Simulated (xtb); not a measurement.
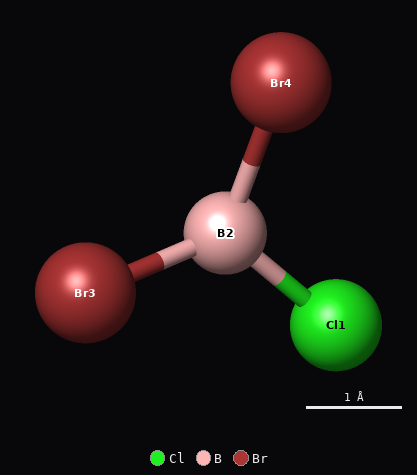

Figure 1. The starting structure (ball-and-stick view, seen at a tilt; atoms are numbered from 1 in the order of the input).

BBr₂Cl: geometry relaxation (part 1 of 2)

System: BBr₂Cl.
Method: GFN1-xTB (xtb 6.7.1 later snapshot).

The atoms were displaced at random from an optimised geometry.

## Input (input.xyz)
```
4

Cl    -0.15083    -1.51699     0.59735
B     -0.14056     0.10818     0.17824
Br     1.20160     1.19789     0.52760
Br    -1.10793     0.58175    -1.32267
```

Launched with:
```bash
xtb input.xyz --opt loose --gfn 1 > input.out 2> xtb.err
```

## Log
```
* xtb version 6.7.1
   ID    Z sym.   atoms
    1   17 Cl     1
    2    5 B      2
    3   35 Br     3, 4

           -------------------------------------------------
          |                Calculation Setup                |
           -------------------------------------------------

          program call               : xtb input.xyz --opt loose --gfn 1
          coordinate file            : input.xyz
          omp threads                :                     1

           -------------------------------------------------
          |                 G F N 1 - x T B                 |
           -------------------------------------------------

      * Hamiltonian:
        H0-scaling (s, p, d)           1.850000    2.250000    2.000000
        zeta-weighting                 0.000000
      * Dispersion:
        s8                             2.400000
        a1                             0.630000
        a2                             5.000000
        s9                             0.000000
      * Repulsion:
        kExp                           1.500000
        rExp                           1.000000
      * Coulomb:
        alpha                          2.000000
        third order                    atomic
        anisotropic                    false
      * Halogen bond correction:
        rad-scale                      1.300000
        damping                        0.440000

          ...................................................
          :                      SETUP                      :
          :.................................................:
          :  # basis functions                  34          :
          :  # atomic orbitals                  31          :
          :  # shells                           11          :
          :  # electrons                        24          :
          :  # halogen bonds                     0          :
          :  max. iterations                   250          :
          :  Hamiltonian                  GFN1-xTB          :
          :  restarted?                      false          :
          :  GBSA solvation                  false          :
          :  PC potential                    false          :
          :  electronic temp.          300.0000000     K    :
          :  accuracy                    1.0000000          :
          :  -> integral cutoff          0.2500000E+02      :
          :  -> integral neglect         0.1000000E-07      :
          :  -> SCF convergence          0.1000000E-05 Eh   :
          :  -> wf. convergence          0.2000000E-04 e    :
          :  Broyden damping             0.4000000          :
          :  net charge                          0          :
          :  unpaired electrons                  0          :
          ...................................................

 iter      E             dE          RMSdq      gap      omega  full diag
   1    -13.4762124 -0.134762E+02  0.749E+00    5.35       0.0  T
   2    -13.5689234 -0.927110E-01  0.438E+00    3.97       1.0  T
   3    -13.5710382 -0.211474E-02  0.222E+00    4.42       1.0  T
   4    -13.5717233 -0.685072E-03  0.420E-01    4.14       1.0  T
   5    -13.5723352 -0.611978E-03  0.157E-01    4.31       1.0  T
   6    -13.5724644 -0.129216E-03  0.365E-02    4.26       1.4  T
   7    -13.5724707 -0.621627E-05  0.497E-03    4.25      10.1  T
   8    -13.5724707 -0.737631E-07  0.291E-03    4.25      17.2  T
   9    -13.5724708 -0.384023E-07  0.115E-04    4.25     434.8  T
  10    -13.5724708 -0.451710E-10  0.552E-05    4.25     906.5  T

   *** convergence criteria satisfied after 10 iterations ***

         #    Occupation            Energy/Eh            Energy/eV
      -------------------------------------------------------------
         1        2.0000           -0.9316782             -25.3523
       ...           ...                  ...                  ...
         6        2.0000           -0.5236393             -14.2490
         7        2.0000           -0.5161536             -14.0453
         8        2.0000           -0.4711194             -12.8198
         9        2.0000           -0.4603626             -12.5271
        10        2.0000           -0.4526425             -12.3170
        11        2.0000           -0.4441874             -12.0870
        12        2.0000           -0.4316678             -11.7463 (HOMO)
        13                         -0.2753832              -7.4936 (LUMO)
        14                         -0.1975130              -5.3746
        15                         -0.1574389              -4.2841
        16                         -0.1329581              -3.6180
        17                         -0.1213031              -3.3008
       ...                                ...                  ...
        31                          0.8303923              22.5961
      -------------------------------------------------------------
                  HL-Gap            0.1562846 Eh            4.2527 eV
             Fermi-level           -0.3535255 Eh           -9.6199 eV

 SCC (total)                   0 d,  0 h,  0 min,  0.004 sec
 SCC setup                      ...        0 min,  0.000 sec (  1.247%)
 Dispersion                     ...        0 min,  0.000 sec (  0.511%)
 classical contributions        ...        0 min,  0.000 sec (  0.082%)
 integral evaluation            ...        0 min,  0.001 sec ( 25.112%)
 iterations                     ...        0 min,  0.002 sec ( 38.377%)
 molecular gradient             ...        0 min,  0.001 sec ( 32.063%)
 printout                       ...        0 min,  0.000 sec (  2.392%)

         :::::::::::::::::::::::::::::::::::::::::::::::::::::
         ::                     SUMMARY                     ::
         :::::::::::::::::::::::::::::::::::::::::::::::::::::
         :: total energy             -13.472708941681 Eh    ::
         :: gradient norm              0.199557256060 Eh/a0 ::
         :: HOMO-LUMO gap              4.252721217383 eV    ::
         ::.................................................::
         :: SCC energy               -13.572470773127 Eh    ::
         :: -> electrostatic           0.009433771172 Eh    ::
         :: repulsion energy           0.101635311064 Eh    ::
         :: dispersion energy         -0.001873479618 Eh    ::
         :: halogen bond corr.         0.000000000000 Eh    ::
         :: add. restraining           0.000000000000 Eh    ::
         :: total charge              -0.000000000000 e     ::
         :::::::::::::::::::::::::::::::::::::::::::::::::::::

      -----------------------------------------------------------
     |                   =====================                   |
     |                        A N C O P T                        |
     |                   =====================                   |
     |               Approximate Normal Coordinate               |
     |                Rational Function Optimizer                |
      -----------------------------------------------------------

          ...................................................
          :                      SETUP                      :
          :.................................................:
          :   optimization level             loose          :
          :   max. optcycles                   200          :
          :   ANC micro-cycles                  20          :
          :   degrees of freedom                 6          :
          :.................................................:
          :   RF solver                   davidson          :
          :   write xtbopt.log                true          :
          :   linear?                        false          :
          :   energy convergence         0.5000000E-04 Eh   :
          :   grad. convergence          0.4000000E-02 Eh/α :
          :   maximum RF displ.          1.0000000          :
          :   Hlow (freq-cutoff)         0.1000000E-01      :
          :   Hmax (freq-cutoff)         5.0000000          :
          :   S6 in model hess.         20.0000000          :
          ...................................................

generating ANC from exact Hessian ...
Using Lindh-Hessian (1995)
 Shifting diagonal of input Hessian by    0.0000000000000000
 Lowest  eigenvalues of input Hessian
    0.000000    0.000000    0.000000    0.000000    0.000000    0.000000
    0.012802    0.053506    0.083710    0.457532    0.984212    1.434775
 Highest eigenvalues
    0.012802    0.053506    0.083710    0.457532    0.984212    1.434775

........................................................................
.............................. CYCLE    1 ..............................
........................................................................

 iter      E             dE          RMSdq      gap      omega  full diag
   1    -13.5724708 -0.135725E+02  0.441E-07    4.25       0.0  T
   2    -13.5724708  0.355271E-14  0.177E-07    4.25  100000.0  T
   3    -13.5724708 -0.355271E-14  0.210E-08    4.25  100000.0  T
     SCC iter.                  ...        0 min,  0.001 sec
     gradient                   ...        0 min,  0.001 sec
 * total energy  :   -13.4727089 Eh     change       -0.1328893E-10 Eh
   gradient norm :     0.1995571 Eh/α   predicted     0.0000000E+00 (-100.00%)
   displ. norm   :     0.5739575 α      lambda       -0.7873911E-01
   maximum displ.:     0.4742069 α      in ANC's #1, #4, #2, ...

........................................................................
.............................. CYCLE    2 ..............................
........................................................................

 iter      E             dE          RMSdq      gap      omega  full diag
   1    -13.5559772 -0.135560E+02  0.613E-01    4.29       0.0  T
   2    -13.5564715 -0.494364E-03  0.345E-01    4.30       1.0  T
   3    -13.5565394 -0.678656E-04  0.201E-01    4.31       1.0  T
   4    -13.5565977 -0.583513E-04  0.274E-02    4.30       1.8  T
   5    -13.5565987 -0.100459E-05  0.127E-02    4.31       4.0  T
   6    -13.5565995 -0.718389E-06  0.390E-04    4.30     128.2  T
   7    -13.5565995 -0.343734E-09  0.149E-04    4.30     336.1  T
   8    -13.5565995 -0.442668E-11  0.133E-06    4.30   37600.2  T
     SCC iter.                  ...        0 min,  0.001 sec
     gradient                   ...        0 min,  0.001 sec
 * total energy  :   -13.5116063 Eh     change       -0.3889741E-01 Eh
   gradient norm :     0.0134739 Eh/α   predicted    -0.5233897E-01 (  34.56%)
   displ. norm   :     0.2276126 α      lambda       -0.1302820E-02
   maximum displ.:     0.2235510 α      in ANC's #1, #4, #3, ...

........................................................................
.............................. CYCLE    3 ..............................
........................................................................

 iter      E             dE          RMSdq      gap      omega  full diag
   1    -13.5523022 -0.135523E+02  0.118E-01    4.23       0.0  T
   2    -13.5523400 -0.377085E-04  0.634E-02    4.27       1.0  T
   3    -13.5523488 -0.888298E-05  0.299E-02    4.25       1.7  T
   4    -13.5523502 -0.131076E-05  0.115E-02    4.26       4.3  T
   5    -13.5523501  0.198904E-07  0.373E-03    4.26      13.4  T
   6    -13.5523502 -0.742996E-07  0.488E-05    4.26    1025.4  T
   7    -13.5523502 -0.248512E-11  0.233E-05    4.26    2148.2  T
     SCC iter.                  ...        0 min,  0.001 sec
     gradient                   ...        0 min,  0.001 sec
 * total energy  :   -13.5111759 Eh     change        0.4304172E-03 Eh
   gradient norm :     0.0149715 Eh/α   predicted    -0.6851588E-03 (-259.18%)
   displ. norm   :     0.1470119 α      lambda       -0.1648828E-02
   maximum displ.:     0.1429112 α      in ANC's #1, #2, #4, ...

........................................................................
.............................. CYCLE    4 ..............................
........................................................................

 iter      E             dE          RMSdq      gap      omega  full diag
   1    -13.5560621 -0.135561E+02  0.726E-02    4.36       0.0  T
   2    -13.5560718 -0.968947E-05  0.401E-02    4.35       1.2  T
   3    -13.5560732 -0.133162E-05  0.204E-02    4.35       2.5  T
   4    -13.5560739 -0.753673E-06  0.716E-03    4.35       7.0  T
   5    -13.5560739 -0.417826E-08  0.175E-03    4.35      28.5  T
   6    -13.5560739 -0.182288E-07  0.343E-05    4.35    1457.7  T
   7    -13.5560739 -0.389022E-12  0.142E-05    4.35    3514.7  T
     SCC iter.                  ...        0 min,  0.001 sec
     gradient                   ...        0 min,  0.001 sec
 * total energy  :   -13.5120154 Eh     change       -0.8394316E-03 Eh
   gradient norm :     0.0040942 Eh/α   predicted    -0.8422317E-03 (   0.33%)
   displ. norm   :     0.0129957 α      lambda       -0.3057401E-04
   maximum displ.:     0.0111219 α      in ANC's #3, #5, #1, ...

........................................................................
.............................. CYCLE    5 ..............................
........................................................................

 iter      E             dE          RMSdq      gap      omega  full diag
   1    -13.5561042 -0.135561E+02  0.230E-02    4.35       0.0  T
   2    -13.5561082 -0.403157E-05  0.115E-02    4.35       4.3  T
   3    -13.5561093 -0.109056E-05  0.144E-03    4.35      34.8  T
   4    -13.5561093 -0.482892E-09  0.363E-04    4.35     137.6  T
   5    -13.5561093 -0.113637E-09  0.140E-04    4.35     358.1  T
   6    -13.5561093 -0.677236E-10  0.261E-06    4.35   19159.8  T
     SCC iter.                  ...        0 min,  0.001 sec
     gradient                   ...        0 min,  0.001 sec
 * total energy  :   -13.5120356 Eh     change       -0.2019257E-04 Eh
   gradient norm :     0.0015177 Eh/α   predicted    -0.1528995E-04 ( -24.28%)
   displ. norm   :     0.0081574 α      lambda       -0.5318604E-05
   maximum displ.:     0.0065948 α      in ANC's #3, #5, #2, ...

   *** GEOMETRY OPTIMIZATION CONVERGED AFTER 5 ITERATIONS ***
```

Time and hardware: the xtb run behind this (4 atoms in its input) needed 0.04 s of wall time on one thread of Arm Neoverse V2. The host was shared, so the time is rough.
